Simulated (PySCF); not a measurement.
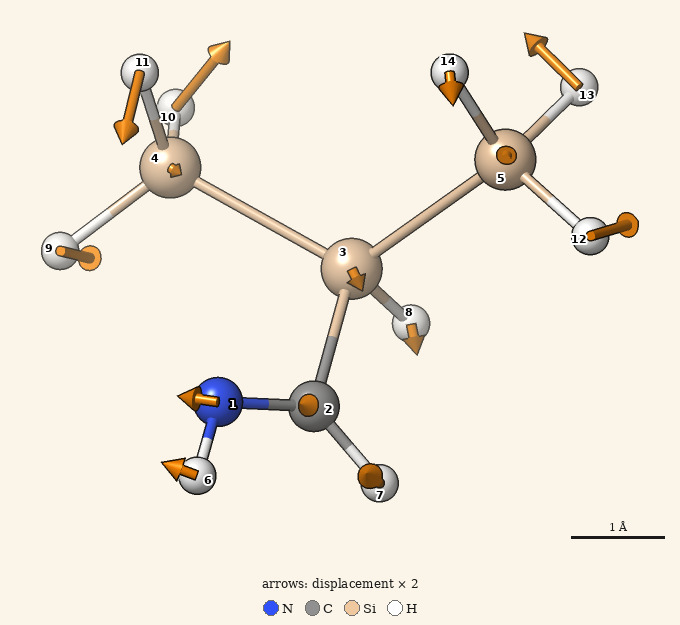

This is a relaxation of CH9NSi3. The starting structure is drawn; orange arrows show the displacements, 2 times their true length. The two geometries are superimposed by the best rigid fit.

The picture is a ball-and-stick view, seen at a tilt.

The start comes from GFN2-xTB. Its atoms were then displaced at random by about 0.01 Å.

The calculation used PBE0-D3(BJ)/def2-SVP geometry optimisation, gas phase (PySCF). 

> Atoms of which element are displaced furthest, and by how much?

Hydrogen: up to 0.56 Å, against 0.25 Å for nitrogen.

> Describe the change and its energy.

H10 moves most after the best rigid fit: 0.56 Å. By element the largest moves are H 0.56 Å, N 0.25 Å, C 0.17 Å, Si 0.14 Å. Among the contacts that change: Si4–H10 1.449 → 1.498 Å, Si5–H12 1.461 → 1.497 Å, Si3–Si4 2.306 → 2.342 Å, Si4–H11 1.458 → 1.493 Å. Bond angles that change, for instance: C2–N1–H6 118.1° → 111.6°, Si4–Si3–Si5 118.1° → 111.9°, C2–Si3–H8 104.1° → 109.3°. Among other motions, groups turn about Si3–Si4 by about 25°. Over 11 geometry steps the energy falls by 6.03 kcal/mol. The run took 80 s on 1 thread of Arm Neoverse V2, with other jobs on the host.
